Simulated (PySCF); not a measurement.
**NH3 (SMILES N) at 6 levels**

Aim: a comparison of 6 runs (HF/STO-3G, HF/3-21G, BHLYP/def2-TZVPPD, M06-2X/def2-TZVPPD, TPSS/def2-TZVPPD, wB97X/def2-TZVPPD) of NH3. Input form: a Python script.

Program for the calculation: PySCF 2.14.0.

4 further runs of the same task are left out: 4 set aside as unsound or not needed.

## Step 1: The system as given

NH3: 4 atoms, total charge 0, spin state singlet. As SMILES, `N`. The N1–H4 distance was set to 1.519 Å, away from the relaxed value. At this shape a bond of the SMILES string is far longer than usual.

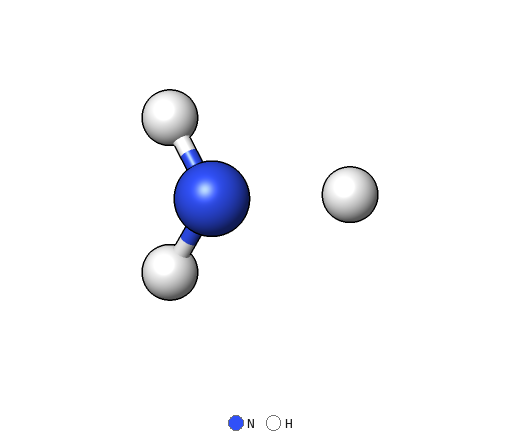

The structure, seen from a chosen angle (nitrogen blue, hydrogen white).

## Step 2: The energy at HF/STO-3G (run 1)

Input file mol.xyz:

```xyz
4

N     -0.336352     0.185116     0.533663
H      0.223738    -0.358184     1.178983
H     -1.160152    -0.358334     0.307253
H      0.468190     0.358250    -0.743090
```

Input file input.py:

```python
from pyscf import gto, scf

molecule = gto.M(
    atom='mol.xyz',
    charge=0,
    max_memory=1860,
    basis='sto-3g',
    verbose=3,
)

hf = scf.RHF(molecule)
hf.conv_tol = 1e-10
hf.kernel()
if not hf.converged:
    hf = hf.newton().run(hf.mo_coeff, hf.mo_occ)

energy = hf.e_tot
print('E = %.10f Eh' % energy)
```

The run is started by

```sh
OMP_NUM_THREADS=1 python input.py
```

What it wrote:

```text
converged SCF energy = -55.3321859760317
E = -55.3321859760 Eh
```

It took 0.71 s on 1 thread of Arm Neoverse V1, shared host; peak memory 0.099 GiB.

## Step 3: The energy at HF/3-21G (run 2)

mol.xyz is that of step 2.

Input file run.py:

```python
from pyscf import gto

system = gto.Mole()
system.atom = 'mol.xyz'
system.basis = '3-21g'
system.verbose = 3
system.max_memory = 1860
system.build()

mf = system.RHF()
mf.conv_tol = 1e-10
mf.kernel()
if not mf.converged:
    mf = mf.newton().run(mf.mo_coeff, mf.mo_occ)

energy = mf.e_tot
print('Final energy', energy)
```

The run is started by

```sh
OMP_NUM_THREADS=1 python run.py
```

What it wrote:

```text
converged SCF energy = -55.7786349983416
Final energy -55.778634998341595
```

It took 0.83 s on 1 thread of Arm Neoverse V1, shared host; peak memory 0.12 GiB.

Runs 3 to 4 aren't shown in full; the table further down has their settings and results.

## Step 4: A single-point energy at TPSS/def2-TZVPPD (run 5)

Input file input.py:

```python
from pyscf import gto, dft

mol = gto.M(
    atom='''
N     -0.635613     0.349819     1.008477
H      0.422804    -0.676870     2.227955
H     -2.192370    -0.677153     0.580624
H      0.884751     0.676994    -1.404237
''',
    verbose=3,
    spin=0,
    max_memory=1860,
    basis='def2-tzvppd',
    unit='bohr',
)

ks = dft.RKS(mol, xc='tpss')
ks.conv_tol = 1e-10
ks.grids.level = 5
ks.kernel()
if not ks.converged:
    ks = ks.newton().run(ks.mo_coeff, ks.mo_occ)

energy = ks.e_tot
print('E(%s) = %.9f' % ('TPSS', energy))
```

The run is started by

```sh
OMP_NUM_THREADS=1 python input.py
```

What it wrote:

```text
converged SCF energy = -56.5109414547971
E(TPSS) = -56.510941455
```

It took 13 s on 1 thread of Arm Neoverse V1, shared host; peak memory 0.48 GiB.

## Step 5: A single-point energy at wB97X/def2-TZVPPD (run 6)

Input file input.xyz:

```xyz
4
H3N
N     -0.336352     0.185116     0.533663
H      0.223738    -0.358184     1.178983
H     -1.160152    -0.358334     0.307253
H      0.468190     0.358250    -0.743090
```

Input file calc.py:

```python
from pyscf import gto, dft

mol = gto.M(
    atom='input.xyz',
    max_memory=1860,
    verbose=3,
    basis='def2-tzvppd',
)

ks = dft.RKS(mol, xc='wb97x')
ks.conv_tol = 1e-10
ks.grids.level = 5
ks.kernel()
if not ks.converged:
    ks = ks.newton().run(ks.mo_coeff, ks.mo_occ)

etot = ks.e_tot
print('E = %.10f Eh' % etot)
```

The run is started by

```sh
OMP_NUM_THREADS=1 python calc.py
```

What it wrote:

```text
converged SCF energy = -56.4798575029097
E = -56.4798575029 Eh
```

Run time: 9 s. Hardware: 1 thread of Arm Neoverse V1, shared host; peak memory 0.41 GiB.

## Step 6: All runs side by side

```
run               level  integration grid  energy (Eh)  dipole moment (D)  HOMO energy (eV)  LUMO energy (eV)  wall time
  1           HF/STO-3G                 –   -55.332186               1.70             -9.05              8.55     0.71 s
  2            HF/3-21G                 –   -55.778635               2.06            -10.83              4.25     0.83 s
  3   BHLYP/def2-TZVPPD                 5   -56.456515               1.42             -9.09             -0.34        6 s
  4  M06-2X/def2-TZVPPD                 5   -56.465375               1.42             -9.12             -0.36       13 s
  5    TPSS/def2-TZVPPD                 5   -56.510941               1.31             -6.24             -2.01       13 s
  6   wB97X/def2-TZVPPD                 5   -56.479858               1.43            -10.17              0.93        9 s
```

## Step 7: What came out

```
            quantity         value
 run 6: total energy  -56.47986 Eh
run 6: dipole moment        1.43 D
  run 6: HOMO energy     -10.17 eV
  run 6: LUMO energy       0.93 eV
run 6: HOMO–LUMO gap      11.10 eV
```

What this shows: The dipole moment (its size) runs from 1.31 D (TPSS/def2-TZVPPD) to 2.06 D (HF/3-21G). The two ends differ in method and basis. The HOMO–LUMO gap runs from 4.23 eV (TPSS/def2-TZVPPD) to 17.60 eV (HF/STO-3G). Totals of different functionals can't be ranked against each other. In run 1 the basis is minimal, so the values are rough. All runs together took 43 s, the longest 13 s.
